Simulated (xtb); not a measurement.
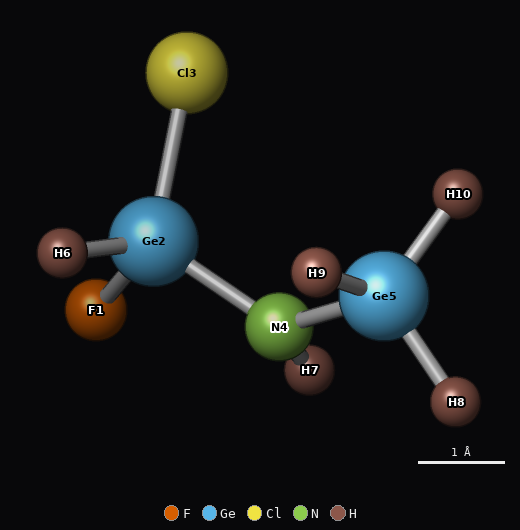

*The input geometry (ball-and-stick view, seen at a tilt; atoms are numbered from 1 in the order of the input). Sticks mark near contacts.*

**Frequency calculation of Ge$_{2}$NH$_{5}$ClF (part 1 of 2)**

- system: Ge$_{2}$NH$_{5}$ClF
- method: GFN2-xTB (xtb 6.7.1)

The geometry was optimised with GFN2-xTB.

## Input (start.xyz)
```
10
ClFGe2H5N
F      0.58996    -2.78812     0.69435
Ge     0.23950    -1.10964     1.06831
Cl    -1.60269    -1.10972     2.04242
N      0.24134    -0.33300    -0.56237
Ge    -0.16683     1.40878    -0.89708
H      1.38922    -0.66736     1.92371
H      0.05525    -0.97696    -1.31849
H      0.26835     1.66488    -2.30369
H      0.61731     2.21061     0.08870
H     -1.63141     1.70055    -0.73588
```

## File input.inp
```
$symmetry
   desy=0.0001
$end
```

Run as:
```bash
xtb start.xyz --hess -I input.inp --gfn2 -u 0 -P 1 | tee xtb.out
```

## What the program printed
```
* xtb version 6.7.1
   ID    Z sym.   atoms
    1    9 F      1
    2   32 Ge     2, 5
    3   17 Cl     3
    4    7 N      4
    5    1 H      6-10

           -------------------------------------------------
          |                Calculation Setup                |
           -------------------------------------------------

          program call               : xtb start.xyz --hess -I input.inp --gfn2 -u 0 -P 1
          coordinate file            : start.xyz
          omp threads                :                     1

           -------------------------------------------------
          |                 G F N 2 - x T B                 |
           -------------------------------------------------

      * Hamiltonian:
        H0-scaling (s, p, d)           1.850000    2.230000    2.230000
        zeta-weighting                 0.500000
      * Dispersion:
        s8                             2.700000
        a1                             0.520000
        a2                             5.000000
        s9                             5.000000
      * Repulsion:
        kExp                           1.500000    1.000000
        rExp                           1.000000
      * Coulomb:
        alpha                          2.000000
        third order                    shell-resolved
        anisotropic                    true
        a3                             3.000000
        a5                             4.000000
        cn-shift                       1.200000
        cn-exp                         4.000000
        max-rad                        5.000000

          ...................................................
          :                      SETUP                      :
          :.................................................:
          :  # basis functions                  43          :
          :  # atomic orbitals                  40          :
          :  # shells                           18          :
          :  # electrons                        32          :
          :  max. iterations                   250          :
          :  Hamiltonian                  GFN2-xTB          :
          :  restarted?                      false          :
          :  GBSA solvation                  false          :
          :  PC potential                    false          :
          :  electronic temp.          300.0000000     K    :
          :  accuracy                    1.0000000          :
          :  -> integral cutoff          0.2500000E+02      :
          :  -> integral neglect         0.1000000E-07      :
          :  -> SCF convergence          0.1000000E-05 Eh   :
          :  -> wf. convergence          0.1000000E-03 e    :
          :  Broyden damping             0.4000000          :
          :  net charge                          0          :
          :  unpaired electrons                  0          :
          ...................................................

 iter      E             dE          RMSdq      gap      omega  full diag
   1    -18.3196314 -0.183196E+02  0.966E+00    4.73       0.0  T
   2    -18.2883757  0.312557E-01  0.902E+00    7.55       1.0  T
   3    -18.7651277 -0.476752E+00  0.595E+00    6.28       1.0  T
   4    -18.7718294 -0.670174E-02  0.258E+00    6.08       1.0  T
   5    -18.7769265 -0.509704E-02  0.114E+00    6.00       1.0  T
   6    -18.7781020 -0.117551E-02  0.691E-01    6.05       1.0  T
   7    -18.7789755 -0.873549E-03  0.101E-01    6.12       1.0  T
   8    -18.7789902 -0.146932E-04  0.621E-02    6.11       1.0  T
   9    -18.7789949 -0.464288E-05  0.274E-02    6.10       1.2  T
  10    -18.7789976 -0.272276E-05  0.129E-02    6.10       2.5  T
  11    -18.7789981 -0.485707E-06  0.492E-03    6.10       6.4  T
  12    -18.7789982 -0.953877E-07  0.105E-03    6.10      30.0  T
  13    -18.7789982 -0.147392E-08  0.639E-04    6.10      49.5  T
  14    -18.7789982 -0.984450E-09  0.409E-04    6.10      77.4  T

   *** convergence criteria satisfied after 14 iterations ***

         #    Occupation            Energy/Eh            Energy/eV
      -------------------------------------------------------------
         1        2.0000           -1.0640476             -28.9542
       ...           ...                  ...                  ...
        10        2.0000           -0.4752752             -12.9329
        11        2.0000           -0.4720027             -12.8438
        12        2.0000           -0.4624182             -12.5830
        13        2.0000           -0.4584808             -12.4759
        14        2.0000           -0.4521525             -12.3037
        15        2.0000           -0.4479617             -12.1897
        16        2.0000           -0.4088074             -11.1242 (HOMO)
        17                         -0.1846660              -5.0250 (LUMO)
        18                         -0.1513044              -4.1172
        19                         -0.1369243              -3.7259
        20                         -0.1270439              -3.4570
        21                         -0.1020307              -2.7764
       ...                                ...                  ...
        40                          1.3141680              35.7603
      -------------------------------------------------------------
                  HL-Gap            0.2241414 Eh            6.0992 eV
             Fermi-level           -0.2967367 Eh           -8.0746 eV

 SCC (total)                   0 d,  0 h,  0 min,  0.020 sec
 SCC setup                      ...        0 min,  0.000 sec (  0.708%)
 Dispersion                     ...        0 min,  0.000 sec (  0.327%)
 classical contributions        ...        0 min,  0.000 sec (  0.120%)
 integral evaluation            ...        0 min,  0.003 sec ( 13.833%)
 iterations                     ...        0 min,  0.011 sec ( 54.715%)
 molecular gradient             ...        0 min,  0.006 sec ( 29.302%)
 printout                       ...        0 min,  0.000 sec (  0.892%)

         :::::::::::::::::::::::::::::::::::::::::::::::::::::
         ::                     SUMMARY                     ::
         :::::::::::::::::::::::::::::::::::::::::::::::::::::
         :: total energy             -18.713325359948 Eh    ::
         :: gradient norm              0.000023851418 Eh/a0 ::
         :: HOMO-LUMO gap              6.099197904119 eV    ::
         ::.................................................::
         :: SCC energy               -18.778987732717 Eh    ::
         :: -> isotropic ES            0.014735649001 Eh    ::
         :: -> anisotropic ES         -0.001711169199 Eh    ::
         :: -> anisotropic XC          0.002689924396 Eh    ::
         :: -> dispersion             -0.007216767984 Eh    ::
         :: repulsion energy           0.065662372769 Eh    ::
         :: add. restraining           0.000000000000 Eh    ::
         :: total charge              -0.000000000000 e     ::
         :::::::::::::::::::::::::::::::::::::::::::::::::::::

           -------------------------------------------------
          |                Numerical Hessian                |
           -------------------------------------------------
step length          :   0.00500
SCC accuracy         :   0.30000
Hessian scale factor :   1.00000
frozen atoms in %    :   0.00000    0
RMS gradient         :   0.00002
estimated CPU  time      0.02 min

writing file <hessian>.

 projected vibrational frequencies (cm⁻¹)
eigval :       -0.00    -0.00    -0.00     0.00     0.00     0.00
eigval :       24.14    72.00    94.36   154.03   160.77   182.90
eigval :      330.03   389.38   460.43   481.51   554.75   581.54
eigval :      616.32   625.84   715.39   785.44   815.44   838.94
eigval :     1081.85  1937.36  1959.25  2034.93  2080.82  3404.69
           -------------------------------------------------
          |                Property Printout                |
           -------------------------------------------------

    * Orbital Energies and Occupations

         #    Occupation            Energy/Eh            Energy/eV
      -------------------------------------------------------------
         1        2.0000           -1.0640478             -28.9542
       ...           ...                  ...                  ...
         4        2.0000           -0.6571316             -17.8815
         5        2.0000           -0.5836290             -15.8814
         6        2.0000           -0.5163651             -14.0510
         7        2.0000           -0.5026243             -13.6771
         8        2.0000           -0.5018851             -13.6570
         9        2.0000           -0.4916399             -13.3782
        10        2.0000           -0.4752770             -12.9329
        11        2.0000           -0.4720045             -12.8439
        12        2.0000           -0.4624205             -12.5831
        13        2.0000           -0.4584829             -12.4760
        14        2.0000           -0.4521533             -12.3037
        15        2.0000           -0.4479633             -12.1897
        16        2.0000           -0.4088095             -11.1243 (HOMO)
        17                         -0.1846704              -5.0251 (LUMO)
        18                         -0.1513070              -4.1173
        19                         -0.1369271              -3.7260
        20                         -0.1270462              -3.4571
        21                         -0.1020324              -2.7764
        22                         -0.0755259              -2.0552
        23                         -0.0494235              -1.3449
        24                         -0.0046575              -0.1267
        25                          0.0043185               0.1175
        26                          0.0047468               0.1292
        27                          0.0080813               0.2199
       ...                                ...                  ...
        40                          1.3141664              35.7603
      -------------------------------------------------------------
                  HL-Gap            0.2241392 Eh            6.0991 eV
             Fermi-level           -0.2967399 Eh           -8.0747 eV

     #   Z          covCN         q      C6AA      α(0)
     1   9 F        0.715    -0.281    12.111     4.109
     2  32 Ge       3.429     0.350   169.649    23.646
     3  17 Cl       0.818    -0.107   102.392    15.480
     4   7 N        2.526    -0.347    28.976     7.994
     5  32 Ge       3.773     0.160   168.430    23.294
     6   1 H        0.938     0.044     2.398     2.421
     7   1 H        0.863     0.190     1.157     1.685
     8   1 H        0.939     0.000     3.047     2.729
     9   1 H        0.939    -0.007     3.182     2.789
    10   1 H        0.937    -0.003     3.099     2.752
```

Timing: the xtb run behind this (10 atoms in its input) needed 0.95 s of wall time on one thread of Intel Xeon at 2.7 GHz. The host was shared, so the time is rough.
